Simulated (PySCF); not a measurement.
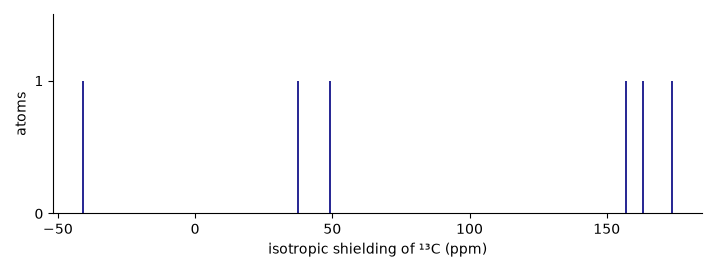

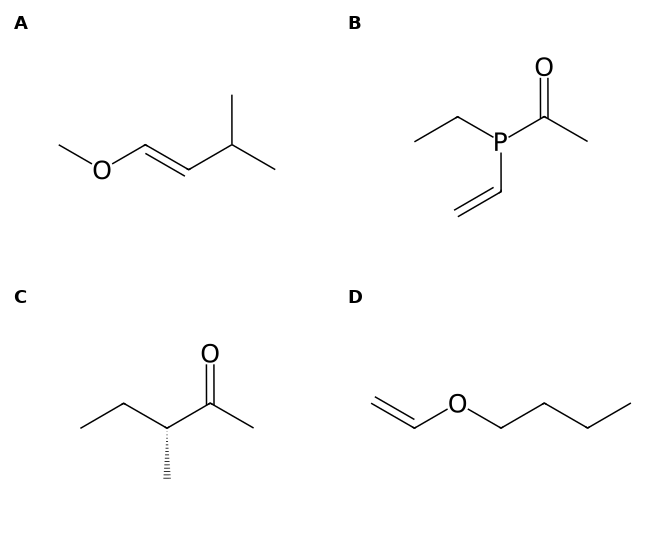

The sticks are computed shieldings of one of the molecules, for one fixed geometry (GFN2-xTB) with near-equal lines merged to their mean. Low shielding means a high chemical shift. Method: GIAO PBE0/pcSseg-1 NMR shielding, non-relativistic, gas phase (PySCF 2.14.0).

### Which molecule gives this pattern?

B, `C=CP(CC)C(C)=O`. Its 6 C atoms give lines at −41.0, 37.6, 49.2, 157.1, 163.0, 173.9 ppm.

The geometry is semi-empirical. Around P such bond lengths and angles can be off by a tenth of an ångström or more and by several degrees, and values that hang on the shape move with them.

Run times: 4 timed runs behind this (PBE0/pcSseg-1 NMR shielding; inputs of 19 atoms) took 22 to 35 s of wall time each, on one thread (processor not recorded).
